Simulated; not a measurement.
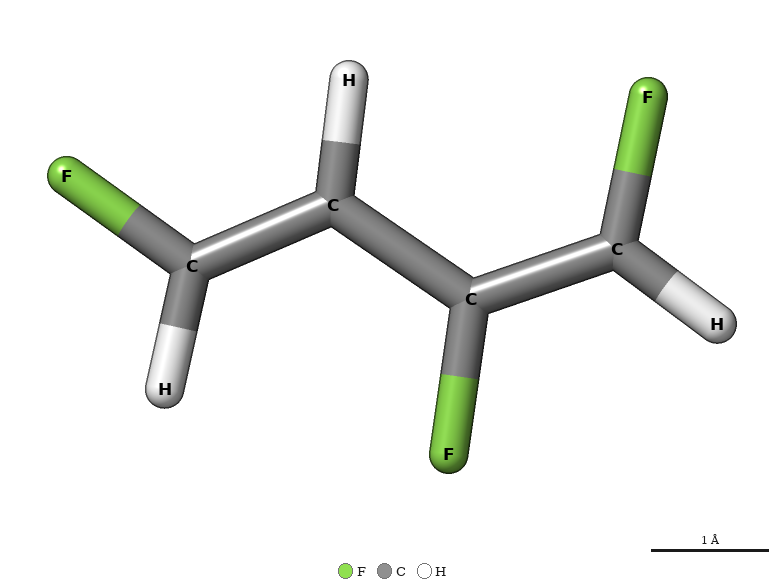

Starting geometry of the run.

Input file:

```yaml
crystal:
  periodic: [false, false, false]
  atoms:
    - {symbol: F, position_ang: [-2.256417, 1.754291, 0.733469]}
    - {symbol: C, position_ang: [-1.624327, 0.751447, 0.129666]}
    - {symbol: C, position_ang: [-0.329934, 0.536406, 0.327008]}
    - {symbol: C, position_ang: [0.379929, -0.538410, -0.310806]}
    - {symbol: F, position_ang: [-0.340623, -1.324861, -1.127423]}
    - {symbol: C, position_ang: [1.670704, -0.830204, -0.174118]}
    - {symbol: F, position_ang: [2.453451, -0.096049, 0.619279]}
    - {symbol: H, position_ang: [-2.271838, 0.165088, -0.510033]}
    - {symbol: H, position_ang: [0.234122, 1.181563, 0.989120]}
    - {symbol: H, position_ang: [2.168033, -1.650370, -0.673363]}
basis:
  gaussian: {orbitals: "6-31G*"}
magnetization: {spin_polarized: true, initial_magnetization: 0}
hamiltonian: {xc: {name: BLYP}, dispersion: d3bj}
md: {timestep: 1 fs, n_steps: 50, ensemble: nvt_langevin, temperature: 500, initial_velocities: maxwell_boltzmann, friction: 0.01, seed: 876}
```

It was started with:

```sh
dft run in.yaml --threads 4 --pin off --events-out ev --progress --plain --max-ram 10444MiB
```

What the program printed (its end):

```
mean field -12342.53775029 eV, -453.5798962507 hartree, gradient 2.6e-5 eV, S^2 0.000000; 1 other end points of the search recorded, 0 dependent functions left out
the calculation of the forces begins
reference -12342.53799286 eV, -453.5799051649 hartree; 27, 27 occupied and 84, 84 virtual orbitals, 1164 factors
md step    50: t =    50.00 fs  T =   423.6 K  F+E_penalty+E_count = -12342.93047553 eV  E_kin = 0.547508 eV  (35 SCF iters, 3 dispersion substeps)
Total energy: -12342.93071810 eV, -453.5943375511 hartree
Atom 0 at    -2.356102     1.639737     0.514076 Å, force    -0.197792     0.510159     0.585422 eV/Å
Atom 1 at    -1.562554     0.731958    -0.051404 Å, force    -0.017148    -0.869199    -1.152009 eV/Å
Atom 2 at    -0.287789     0.481022     0.286257 Å, force     0.721503     2.042688     3.041512 eV/Å
Atom 3 at     0.490998    -0.513847    -0.353946 Å, force    -2.161819    -1.680293    -0.822799 eV/Å
Atom 4 at    -0.305770    -1.386334    -1.157263 Å, force     0.748165     0.753596     0.160699 eV/Å
Atom 5 at     1.724232    -0.958035    -0.177587 Å, force     1.853483    -0.595956    -0.642183 eV/Å
Atom 6 at     2.609738    -0.285540     0.599796 Å, force     0.106135     0.054439     0.134886 eV/Å
Atom 7 at    -2.046885     0.186982    -0.872012 Å, force    -0.069162     0.194361     0.112161 eV/Å
Atom 8 at     0.165389     1.010611     1.245246 Å, force    -0.704438    -0.855293    -2.055796 eV/Å
Atom 9 at     2.157903    -1.779900    -0.795015 Å, force    -0.278928     0.445497     0.638107 eV/Å
Dipole moment:     0.042623    -0.044373    -0.042484 e Å
```

The run converged.

The run behind this (10 atoms in its input) took 94 s of wall time on 4 threads of Arm Neoverse V1. The host was shared, so the time is rough. The program was a development build.
